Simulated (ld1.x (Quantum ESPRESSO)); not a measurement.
# An ultrasoft potential for Pr, from input to tests

Aim: build the potential from the settings below, then test how well it stands in for the atom: other configurations, scattering, ghost states and the plane-wave cutoff that it needs.

Program: ld1.x (Quantum ESPRESSO) 7.5. Reference atom: PBEsol, scalar-relativistic, spherical and spin-unpolarised. All values are calculated.

### Step 1. Settings

The settings as typed:

```
element                 : praseodymium (Pr, Z = 59)
type                    : ultrasoft
frozen core             : [Kr]
valence charge          : 23
reference configuration : 4d10 4f3 5s2 5p6 5d0 6s1.5 6p0 (charge +0.5)
partial waves           : 5s (bound): rcut 1.90, rcutus 2.15 bohr; 6s (bound): rcut 1.90, rcutus 2.15 bohr; 5p (bound): rcut 2.30, rcutus 2.55 bohr; 6p (bound, empty): rcut 2.30, rcutus 2.55 bohr; 4d (bound): rcut 1.25, rcutus 1.40 bohr; 5d (bound, empty): rcut 1.25, rcutus 1.40 bohr; 4f (bound): rcut 1.20, rcutus 1.35 bohr; 4f channel at 2.55 Ry: rcut 1.20, rcutus 1.35 bohr
local potential         : all-electron potential smoothed inside 1.40 bohr (lloc = -1)
core correction         : Bessel-smoothed model core inside 1.25 bohr
augmentation charge     : PSQ, radius 1.15 bohr
```

### Step 2. The generation run

The input, Pr.in:

```
 &input
   title='Pr', zed=59., rel=1, dft='PBESOL', iswitch=3,
   config='[Xe] 4f3 5d0 6s1.5 6p0',
   nld=4, rlderiv=2.75, eminld=-10.0, emaxld=5.0, deld=0.04
 /
 &inputp
   pseudotype=3, tm=.true., lloc=-1, rcloc=1.40,
   nlcc=.true., new_core_ps=.true., rcore=1.25,
   which_augfun='PSQ', rmatch_augfun=1.15,
   file_pseudopw='Pr.UPF', file_wfcaegen='ae.wfc', file_wfcncgen='nc.wfc', file_beta='beta', file_chi='chi', file_wfcusgen='us.wfc'
 /
8
5S  1  0   2.00   0.00  1.90  2.15  0.0
6S  2  0   1.50   0.00  1.90  2.15  0.0
5P  2  1   6.00   0.00  2.30  2.55  0.0
6P  3  1   0.00   0.00  2.30  2.55  0.0
4D  3  2  10.00   0.00  1.25  1.40  0.0
5D  4  2   0.00   0.00  1.25  1.40  0.0
4F  4  3   3.00   0.00  1.20  1.35  0.0
4F  4  3   0.00   2.55  1.20  1.35  0.0
 &test
   configts(1)='4d10 4f3 5s2 5p6 5d0 6s1.5 6p0'
 /
```

On the command line:

```console
$ ld1.x < Pr.in > Pr.out
```

What the program wrote to Pr.out (without the banner and most projector matrices):

```text
     Program LD1 v.7.5
     --------------------------- All-electron run ----------------------------

     Pr
     scalar relativistic calculation

     atomic number is 59.00
     dft =PBESOL   lsd =0 sic =0 latt =0  beta=0.20 tr2=1.0E-14
     Exchange-correlation= PBESOL
                           (   1   4  10   8   0   0   0)
     mesh =1255 r(mesh) =  99.23220 a.u. xmin = -7.00 dx = 0.01250
     1 Ry =  13.60569312 eV, c = 137.03599908

     n l     nl                  e(Ry)          e(Ha)          e(eV)
     1 0     1S 1( 2.00)     -3072.3575     -1536.1787    -41801.5527
     2 0     2S 1( 2.00)      -494.4576      -247.2288     -6727.4379
     2 1     2P 1( 6.00)      -442.4991      -221.2495     -6020.5069
     3 0     3S 1( 2.00)      -106.8158       -53.4079     -1453.3034
     3 1     3P 1( 6.00)       -90.3619       -45.1809     -1229.4362
     4 0     4S 1( 2.00)       -21.3775       -10.6888      -290.8561
     4 1     4P 1( 6.00)       -16.0018        -8.0009      -217.7149
     3 2     3D 1(10.00)       -67.2527       -33.6264      -915.0201
     5 0     5S 1( 2.00)        -3.0757        -1.5378       -41.8470
     5 1     5P 1( 6.00)        -1.7840        -0.8920       -24.2725
     4 2     4D 1(10.00)        -8.3167        -4.1583      -113.1541
     4 3     4F 1( 3.00)        -0.2969        -0.1485        -4.0401
     5 2     5D 1( 0.00)        -0.3369        -0.1685        -4.5838
     6 0     6S 1( 1.50)        -0.4206        -0.2103        -5.7230
     6 1     6P 1( 0.00)        -0.2306        -0.1153        -3.1368

     final scf error:  7.4E-15 reached in  39 iterations

     Etot =  -18467.623342 Ry,   -9233.811671 Ha, -251264.815909 eV

     Ekin =   19613.666497 Ry,    9806.833248 Ha,  266857.527371 eV
     Encl =  -44801.169458 Ry,  -22400.584729 Ha, -609550.963193 eV
     Eh   =    7144.349154 Ry,    3572.174577 Ha,   97203.822155 eV
     Exc  =    -424.469536 Ry,    -212.234768 Ha,   -5775.202241 eV

     normalization and overlap integrals

     s(1S/1S) =  1.000000  <r> =   0.0241  <r2> =    0.0008  r(max) =   0.0153
     s(2S/2S) =  1.000000  <r> =   0.1031  <r2> =    0.0125  r(max) =   0.0872
     s(2P/2P) =  1.000000  <r> =   0.0906  <r2> =    0.0100  r(max) =   0.0705
     s(3S/3S) =  1.000000  <r> =   0.2725  <r2> =    0.0848  r(max) =   0.2491
     s(3P/3P) =  1.000000  <r> =   0.2706  <r2> =    0.0848  r(max) =   0.2429
     s(4S/4S) =  1.000000  <r> =   0.6226  <r2> =    0.4375  r(max) =   0.5755
     s(4P/4P) =  1.000000  <r> =   0.6596  <r2> =    0.4949  r(max) =   0.6050
     s(3D/3D) =  1.000000  <r> =   0.2475  <r2> =    0.0722  r(max) =   0.2014
     s(5S/5S) =  1.000000  <r> =   1.5070  <r2> =    2.5545  r(max) =   1.3464
     s(5P/5P) =  1.000000  <r> =   1.7651  <r2> =    3.5397  r(max) =   1.5257
     s(4D/4D) =  1.000000  <r> =   0.7276  <r2> =    0.6146  r(max) =   0.6360
     s(4F/4F) =  1.000000  <r> =   1.1899  <r2> =    2.0274  r(max) =   0.6942
     s(5D/5D) =  1.000000  <r> =   3.0756  <r2> =   11.4101  r(max) =   2.2478
     s(6S/6S) =  1.000000  <r> =   4.2539  <r2> =   20.3633  r(max) =   3.7060
     s(6P/6P) =  1.000000  <r> =   5.5026  <r2> =   34.1918  r(max) =   4.7586

     ------------------------ End of All-electron run ------------------------

     --------------------- Generating US pseudopotential ---------------------

      Generating local potential from pseudized AE potential:
      Matching radius rcloc =   1.4000

      Local pseudo, rcloc= 1.415 Estimated cut-off energy=    12.27 Ry

      Computing core charge for nlcc:

       r > 1.26 : true rho core
      Core charge pseudized with two Bessel functions
      Integrated core pseudo-charge :   4.91
      Wfc-us  5S rcutus= 2.165  Estimated cut-off energy=    11.42 Ry
      Wfc-us  6S rcutus= 2.165  Estimated cut-off energy=    22.12 Ry
      Wfc-us  5P rcutus= 2.579  Estimated cut-off energy=    12.67 Ry
      Wfc-us  6P rcutus= 2.579  Estimated cut-off energy=    22.86 Ry
      Wfc-us  4D rcutus= 1.415  Estimated cut-off energy=    62.38 Ry
      Wfc-us  5D rcutus= 1.415  Estimated cut-off energy=    51.08 Ry
      Wfc-us  4F rcutus= 1.346  Estimated cut-off energy=    86.45 Ry
      Wfc-us  4F rcutus= 1.346  Estimated cut-off energy=   140.43 Ry

     Q pseudized with Bessel functions
     Expected ecutrho=     446.1561 due to l1=  3   l2=  3

     ------------------- End of pseudopotential generation -------------------

     [... the all-electron block is printed once more ...]


     Computing logarithmic derivative in   2.76277
     Computing logarithmic derivative in   2.76277
     Computing the partial wave expansion
     R is outside the sphere for l=    0 j= 0.00
     R is outside the sphere for l=    0 j= 0.00
     R is outside the sphere for l=    1 j= 0.00
     R is outside the sphere for l=    1 j= 0.00
     R is outside the sphere for l=    2 j= 0.00
     R is outside the sphere for l=    2 j= 0.00
     R is outside the sphere for l=    3 j= 0.00
     R is outside the sphere for l=    3 j= 0.00

     ---------------------- Testing the pseudopotential ----------------------

     Pr
     scalar relativistic calculation

     atomic number is 59.00   valence charge is 23.00
     dft =PBESOL   lsd =0 sic =0 latt =0  beta=0.20 tr2=1.0E-14
     mesh =1255 r(mesh) =  99.23220 xmin = -7.00 dx = 0.01250

     n l     nl             e AE (Ry)        e PS (Ry)    De AE-PS (Ry)
     3 2     4D   1(10.00)       -8.31667       -8.31669        0.00002
     4 3     4F   1( 3.00)       -0.29694       -0.29691       -0.00003
     1 0     5S   1( 2.00)       -3.07570       -3.07567       -0.00003
     2 1     5P   1( 6.00)       -1.78400       -1.78399       -0.00001
     4 2     5D   1( 0.00)       -0.33691       -0.33688       -0.00003
     2 0     6S   1( 1.50)       -0.42063       -0.42063       -0.00001
     3 1     6P   1( 0.00)       -0.23055       -0.23055       -0.00000

     eps = 2.5E-15  iter = 11

     Etot =  -18467.623342 Ry,   -9233.811671 Ha, -251264.815909 eV
     Etotps =  -483.527921 Ry,    -241.763960 Ha,   -6578.732509 eV

     Ekin =      86.304009 Ry,      43.152004 Ha,    1174.225857 eV
     Encl =    -987.097178 Ry,    -493.548589 Ha,  -13430.141285 eV
     Ehrt =     381.838038 Ry,     190.919019 Ha,    5195.171171 eV
     Ecxc =     -52.002806 Ry,     -26.001403 Ha,    -707.534223 eV
     (Ecc =      -8.499507 Ry,      -4.249754 Ha,    -115.641685 eV)
     Epseu=      87.430016 Ry,      43.715008 Ha,    1189.545970 eV

     ---------------------- End of pseudopotential test ----------------------
```

Run time: 8.3 s. Hardware: 1 thread, shared host. This counts the later configuration tests of the new file too.

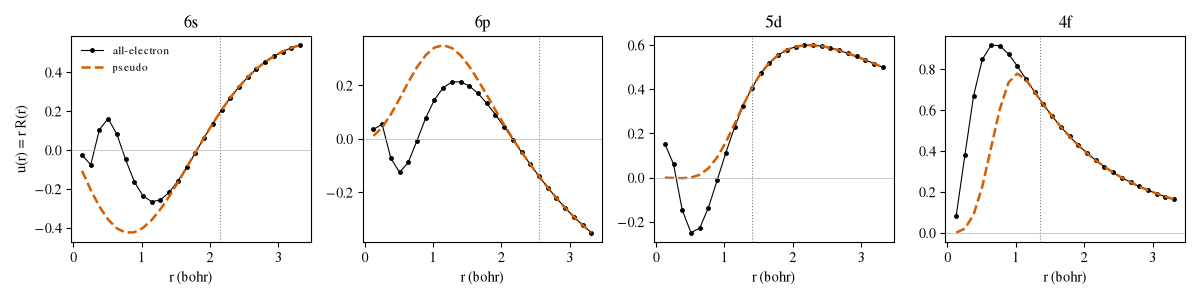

Bound waves of the atom and their pseudo partners (6s, 6p, 5d, 4f), with the matching radii dotted. The curves join 26 sampled radii, too few to resolve the innermost nodes.

### Step 3. Transferability test

The input, Pr.test.in:

```
 &input
   title='Pr', zed=59., rel=1, dft='PBESOL', iswitch=2,
   config='[Xe] 4f3 5d0 6s1.5 6p0'
 /
 &test
   file_pseudo='Pr.UPF', nconf=8,
   configts(1)='4d10 4f3 5s2 5p6 5d0 6s1.5 6p0',
   configts(2)='4d10 4f3 5s2 5p6 5d0 6s2 6p0',
   configts(3)='4d10 4f3 5s2 5p6 5d0 6s1 6p0',
   configts(4)='4d10 4f3 5s2 5p6 5d0 6s0 6p0',
   configts(5)='4d10 4f2 5s2 5p6 5d1 6s2 6p0',
   configts(6)='4d10 4f3 5s2 5p6 5d1 6s1 6p0',
   configts(7)='4d10 4f2 5s2 5p6 5d1 6s1 6p0',
   configts(8)='4d9 4f3 5s2 5p6 5d0 6s2 6p0'
 /
```

On the command line:

```console
$ ld1.x < Pr.test.in > Pr.test.out
```

Pr.test.out, the pseudopotential blocks, each with the warnings that came before it:

```text
     ---------------------- Testing the pseudopotential ----------------------

     Pr
     scalar relativistic calculation

     atomic number is 59.00   valence charge is 23.00
     dft =PBESOL   lsd =0 sic =0 latt =0  beta=0.20 tr2=1.0E-14
     mesh =1255 r(mesh) =  99.23220 xmin = -7.00 dx = 0.01250

     n l     nl             e AE (Ry)        e PS (Ry)    De AE-PS (Ry)
     3 2     4D   1(10.00)       -8.31667       -8.31669        0.00002
     4 3     4F   1( 3.00)       -0.29694       -0.29691       -0.00003
     1 0     5S   1( 2.00)       -3.07570       -3.07567       -0.00003
     2 1     5P   1( 6.00)       -1.78400       -1.78399       -0.00001
     4 2     5D   1( 0.00)       -0.33691       -0.33688       -0.00003
     2 0     6S   1( 1.50)       -0.42063       -0.42063       -0.00001
     3 1     6P   1( 0.00)       -0.23055       -0.23055       -0.00000

     eps = 7.3E-15  iter =  9

     Etot =  -18467.623342 Ry,   -9233.811671 Ha, -251264.815907 eV
     Etotps =  -483.527923 Ry,    -241.763961 Ha,   -6578.732536 eV

     Ekin =      86.304007 Ry,      43.152004 Ha,    1174.225839 eV
     Encl =    -987.097178 Ry,    -493.548589 Ha,  -13430.141281 eV
     Ehrt =     381.838039 Ry,     190.919019 Ha,    5195.171175 eV
     Ecxc =     -52.002806 Ry,     -26.001403 Ha,    -707.534223 eV
     (Ecc =      -8.499507 Ry,      -4.249754 Ha,    -115.641685 eV)
     Epseu=      87.430015 Ry,      43.715008 Ha,    1189.545954 eV

     ---------------------- End of pseudopotential test ----------------------

     ---------------------- Testing the pseudopotential ----------------------

     Pr
     [...]
     n l     nl             e AE (Ry)        e PS (Ry)    De AE-PS (Ry)
     3 2     4D   1(10.00)       -8.11450       -8.11420       -0.00029
     4 3     4F   1( 3.00)       -0.09430       -0.09417       -0.00013
     1 0     5S   1( 2.00)       -2.87007       -2.87011        0.00005
     2 1     5P   1( 6.00)       -1.57851       -1.57856        0.00005
     4 2     5D   1( 0.00)       -0.14966       -0.14971        0.00004
     2 0     6S   1( 2.00)       -0.25575       -0.25579        0.00004
     3 1     6P   1( 0.00)       -0.09037       -0.09041        0.00003

     eps = 5.5E-15  iter = 16

     Etot =  -18467.791928 Ry,   -9233.895964 Ha, -251267.109632 eV
     Etotps =  -483.696564 Ry,    -241.848282 Ha,   -6581.027020 eV
     dEtot_ae =      -0.168586 Ry
     dEtot_ps =      -0.168642 Ry,   Delta E=       0.000056 Ry

     [...]
     ---------------------- End of pseudopotential test ----------------------

     ---------------------- Testing the pseudopotential ----------------------

     Pr
     [...]
     n l     nl             e AE (Ry)        e PS (Ry)    De AE-PS (Ry)
     3 2     4D   1(10.00)       -8.53989       -8.54025        0.00036
     4 3     4F   1( 3.00)       -0.52014       -0.52025        0.00011
     1 0     5S   1( 2.00)       -3.30201       -3.30197       -0.00003
     2 1     5P   1( 6.00)       -2.00952       -2.00951       -0.00001
     4 2     5D   1( 0.00)       -0.54060       -0.54054       -0.00006
     2 0     6S   1( 1.00)       -0.59402       -0.59400       -0.00002
     3 1     6P   1( 0.00)       -0.38004       -0.38003       -0.00000

     eps = 5.5E-15  iter = 10

     Etot =  -18467.370026 Ry,   -9233.685013 Ha, -251261.369360 eV
     Etotps =  -483.274520 Ry,    -241.637260 Ha,   -6575.284810 eV
     dEtot_ae =       0.253316 Ry
     dEtot_ps =       0.253403 Ry,   Delta E=      -0.000087 Ry

     [...]
     ---------------------- End of pseudopotential test ----------------------

     ---------------------- Testing the pseudopotential ----------------------

     Pr
     [...]
     n l     nl             e AE (Ry)        e PS (Ry)    De AE-PS (Ry)
     3 2     4D   1(10.00)       -9.04046       -9.04131        0.00085
     4 3     4F   1( 3.00)       -1.01903       -1.01931        0.00028
     1 0     5S   1( 2.00)       -3.80727       -3.80724       -0.00003
     2 1     5P   1( 6.00)       -2.51029       -2.51032        0.00003
     4 2     5D   1( 0.00)       -0.98814       -0.98808       -0.00006
     2 0     6S   1( 0.00)       -0.95763       -0.95762       -0.00001
     3 1     6P   1( 0.00)       -0.68925       -0.68947        0.00022

     eps = 2.9E-15  iter = 11

     Etot =  -18466.595936 Ry,   -9233.297968 Ha, -251250.837338 eV
     Etotps =  -482.500202 Ry,    -241.250101 Ha,   -6564.749685 eV
     dEtot_ae =       1.027406 Ry
     dEtot_ps =       1.027721 Ry,   Delta E=      -0.000315 Ry

     [...]
     ---------------------- End of pseudopotential test ----------------------

     Warning: n=3, l=2 expected 0 nodes, found 1
     ---------------------- Testing the pseudopotential ----------------------

     Pr
     [...]
     n l     nl             e AE (Ry)        e PS (Ry)    De AE-PS (Ry)
     3 2     4D   1(10.00)       -8.58324       -8.52612       -0.05712  !
     4 3     4F   1( 2.00)       -0.45978       -0.42497       -0.03482  !
     1 0     5S   1( 2.00)       -3.10094       -3.09159       -0.00934  !
     2 1     5P   1( 6.00)       -1.76204       -1.75602       -0.00602  !
     4 2     5D   1( 1.00)       -0.22166       -0.22057       -0.00109
     2 0     6S   1( 2.00)       -0.28166       -0.28167        0.00001
     3 1     6P   1( 0.00)       -0.09776       -0.09776       -0.00001

     eps = 3.4E-15  iter = 23

     Etot =  -18467.706624 Ry,   -9233.853312 Ha, -251265.949013 eV
     Etotps =  -483.627446 Ry,    -241.813723 Ha,   -6580.086620 eV
     dEtot_ae =      -0.083282 Ry
     dEtot_ps =      -0.099523 Ry,   Delta E=       0.016242 Ry

     [...]
     ---------------------- End of pseudopotential test ----------------------

     ---------------------- Testing the pseudopotential ----------------------

     Pr
     [...]
     n l     nl             e AE (Ry)        e PS (Ry)    De AE-PS (Ry)
     3 2     4D   1(10.00)       -8.03808       -8.03747       -0.00061
     4 3     4F   1( 3.00)       -0.01645       -0.01636       -0.00009
     1 0     5S   1( 2.00)       -2.78345       -2.78398        0.00052
     2 1     5P   1( 6.00)       -1.49720       -1.49766        0.00046
     4 2     5D   1( 1.00)       -0.10105       -0.10140        0.00034
     2 0     6S   1( 1.00)       -0.22449       -0.22476        0.00026
     3 1     6P   1( 0.00)       -0.07471       -0.07495        0.00024

     eps = 4.6E-15  iter = 18

     Etot =  -18467.676286 Ry,   -9233.838143 Ha, -251265.536248 eV
     Etotps =  -483.580959 Ry,    -241.790480 Ha,   -6579.454130 eV
     dEtot_ae =      -0.052944 Ry
     dEtot_ps =      -0.053036 Ry,   Delta E=       0.000092 Ry

     [...]
     ---------------------- End of pseudopotential test ----------------------

     ---------------------- Testing the pseudopotential ----------------------

     Pr
     [...]
     n l     nl             e AE (Ry)        e PS (Ry)    De AE-PS (Ry)
     3 2     4D   1(10.00)       -9.02525       -8.96737       -0.05787  !
     4 3     4F   1( 2.00)       -0.90086       -0.86512       -0.03574  !
     1 0     5S   1( 2.00)       -3.54229       -3.53227       -0.01001  !
     2 1     5P   1( 6.00)       -2.20231       -2.19568       -0.00663  !
     4 2     5D   1( 1.00)       -0.63232       -0.63051       -0.00181
     2 0     6S   1( 1.00)       -0.63598       -0.63574       -0.00025
     3 1     6P   1( 0.00)       -0.40351       -0.40325       -0.00026

     eps = 9.7E-15  iter = 19

     Etot =  -18467.250886 Ry,   -9233.625443 Ha, -251259.748385 eV
     Etotps =  -483.171728 Ry,    -241.585864 Ha,   -6573.886251 eV
     dEtot_ae =       0.372456 Ry
     dEtot_ps =       0.356195 Ry,   Delta E=       0.016261 Ry

     [...]
     ---------------------- End of pseudopotential test ----------------------

     ---------------------- Testing the pseudopotential ----------------------

     Pr
     [...]
     n l     nl             e AE (Ry)        e PS (Ry)    De AE-PS (Ry)
     3 2     4D   1( 9.00)       -9.36247       -9.27175       -0.09071  !
     4 3     4F   1( 3.00)       -1.17847       -1.10939       -0.06909  !
     1 0     5S   1( 2.00)       -3.74456       -3.71747       -0.02709  !
     2 1     5P   1( 6.00)       -2.37925       -2.37024       -0.00901  !
     4 2     5D   1( 0.00)       -0.74724       -0.74244       -0.00480
     2 0     6S   1( 2.00)       -0.70722       -0.70579       -0.00144
     3 1     6P   1( 0.00)       -0.45568       -0.45483       -0.00085

     eps = 1.6E-15  iter = 15

     Etot =  -18459.088116 Ry,   -9229.544058 Ha, -251148.688235 eV
     Etotps =  -475.021211 Ry,    -237.510605 Ha,   -6462.992818 eV
     dEtot_ae =       8.535226 Ry
     dEtot_ps =       8.506712 Ry,   Delta E=       0.028514 Ry

     [...]
     ---------------------- End of pseudopotential test ----------------------
```

Energies count from the reference configuration 4d10 4f3 5s2 5p6 5d0 6s1.5 6p0; the error is all-electron less pseudo. A star marks tests that logged a warning.

| valence configuration | charge | ΔE all-electron (eV) | error AE − PS (meV) |
| --- | --- | --- | --- |
| 4d10 4f3 5s2 5p6 5d0 6s2 6p0 | 0 | -2.294 | +0.8 |
| 4d10 4f3 5s2 5p6 5d0 6s1 6p0 | +1 | 3.447 | -1.2 |
| 4d10 4f3 5s2 5p6 5d0 6s0 6p0 | +2 | 13.979 | -4.3 |
| 4d10 4f2 5s2 5p6 5d1 6s2 6p0 * | 0 | -1.133 | +221 |
| 4d10 4f3 5s2 5p6 5d1 6s1 6p0 | 0 | -0.720 | +1.3 |
| 4d10 4f2 5s2 5p6 5d1 6s1 6p0 | +1 | 5.068 | +221 |
| 4d9 4f3 5s2 5p6 5d0 6s2 6p0 | +1 | 116.128 | +388 |

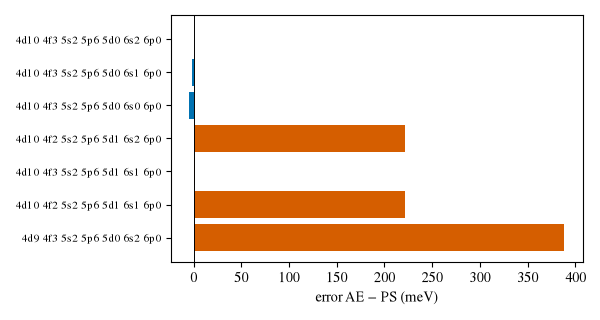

Error of the potential in each test configuration.

### Step 4. Scattering by logarithmic derivatives

Taken from the files of the generation run. The phase is arctan(r·u′/u) with u = r·R, unwrapped, with energies in Ry. A pole is an energy at which the radial function vanishes at the test radius. The pseudo phase is shifted by a multiple of π to meet the all-electron one at the reference energy. Levels narrower than the energy grid can be missing from the poles. Left out: p, where the overlap operator is not positive , so their phases aren't trusted. The last column is the largest difference on the grid between −1 and +1 Ry.

| channel | radius (bohr) | reference (Ry) | poles AE | poles PS | window around the reference with phases within 0.05 rad (Ry) | largest difference near zero (rad) |
| --- | --- | --- | --- | --- | --- | --- |
| s | 2.76 | -0.42 | -2.90, 3.85 | -6.06, -2.90, 3.66 | above -6.0 | 0.009 |
| d | 2.76 | -0.34 | -8.30, 0.90 | -8.30, 0.91 | below 3.3 | 0.001 |
| f | 2.76 | -0.30 | -0.20, 3.88 | -0.20, 3.88 | the whole range | 0.000 |

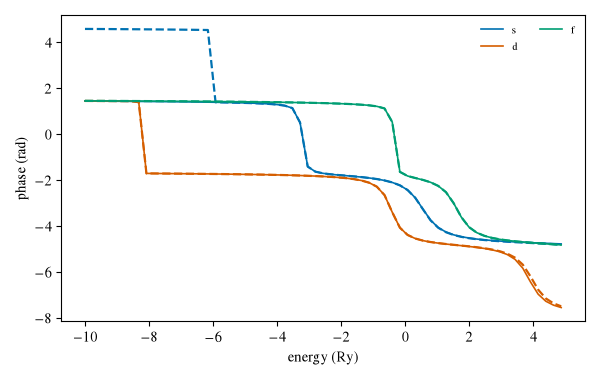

Phases by channel: all-electron solid, pseudo dashed.

### Step 5. Cutoff and ghost test in a Bessel basis

This step uses the generator's waves and projectors in a separate script. Basis: spherical Bessel functions vanishing at 20 bohr, q² up to the cutoff; potential fixed at the reference.

No cutoffs are read. The overlap operator is not positive in p (lowest eigenvalue -0.108), so the test is not defined there. Ghost test: ghost state, bound below the all-electron valence or empty levels of the same l: s at -81.9 eV (p not tested).

### Step 6. What came out

| quantity | value |
| --- | --- |
| cutoffs | not determined |
| bound ghosts | s at -81.85 eV |
| largest test error (AE − PS) | +388 meV, for 4d9 4f3 5s2 5p6 5d0 6s2 6p0 |
| largest phase difference near zero energy, channels read | 0.009 rad |
| lowest eigenvalue of the overlap (Bessel basis) | -0.108 (p) |
| density cutoff estimated by the generator | 446 Ry |

A bound ghost (s) makes it unfit for use: electrons can fall into a state that the atom doesn't have. The overlap operator is not positive definite in p, so a plane-wave run would break down once the basis is large enough. By total energies transferability is poor: the largest error is 388 meV on 116.1 eV, for 4d9 4f3 5s2 5p6 5d0 6s2 6p0. That test lies far up in energy; among those under 40 eV, nearer to bonding, the largest error is 221 meV. No cutoffs are read. Near zero energy the phases of the channels with partial waves that could be evaluated agree within 0.009 rad. The pseudo curves have a pole with no partner nearby in the atom's: s at -6.06 Ry.
